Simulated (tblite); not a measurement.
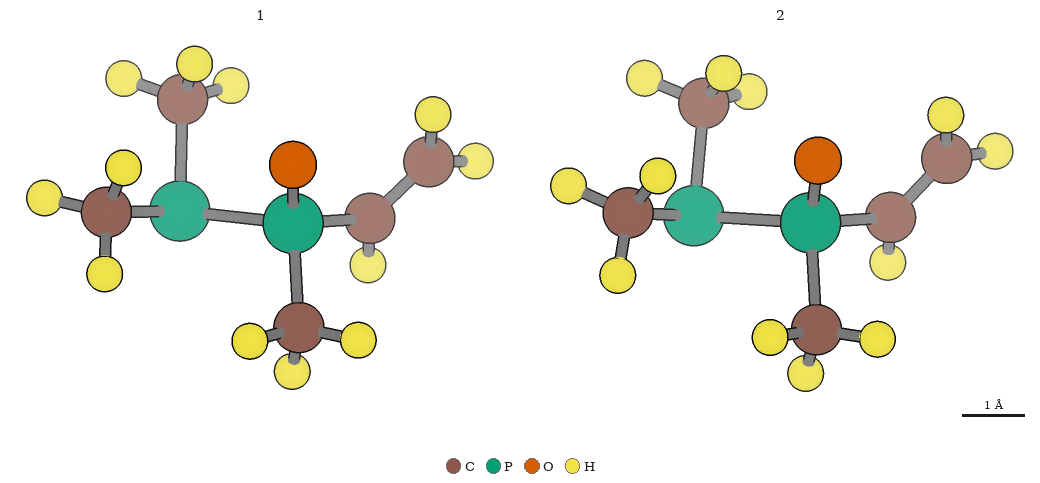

Two geometries of C5H12OP2, drawn at one scale. One is the start of a relaxation, the other its converged end. The picture is a ball-and-stick view, seen at a tilt.

Computed with tblite 0.8.0, GFN2-xTB geometry optimisation, gas phase. 

**Which geometry has the lower energy?**

Structure 2 is the relaxed one. The energy falls by 0.315 eV in 63 geometry steps. The largest move after the best rigid fit is that of an H atom, 0.27 Å. By element the largest moves are H 0.27 Å, P 0.16 Å, O 0.16 Å, C 0.08 Å. Near-neighbour distances that change, for instance: P–P 2.137 → 2.221 Å, C–P 1.780 → 1.838 Å, C–P 1.760 → 1.813 Å, O–P 1.499 → 1.474 Å. Bond angles that change, for instance: C–P–O 121.3° → 114.6°, P–P–C 99.4° → 92.8°, P–P–C 99.8° → 93.7°.

Run time: the GFN2-xTB geometry optimisation behind this (20 atoms in its input) took 0.45 s of wall time on one thread of Arm Neoverse V2, with a peak memory of 0.18 GiB. The host was shared with other jobs, which can slow a run.
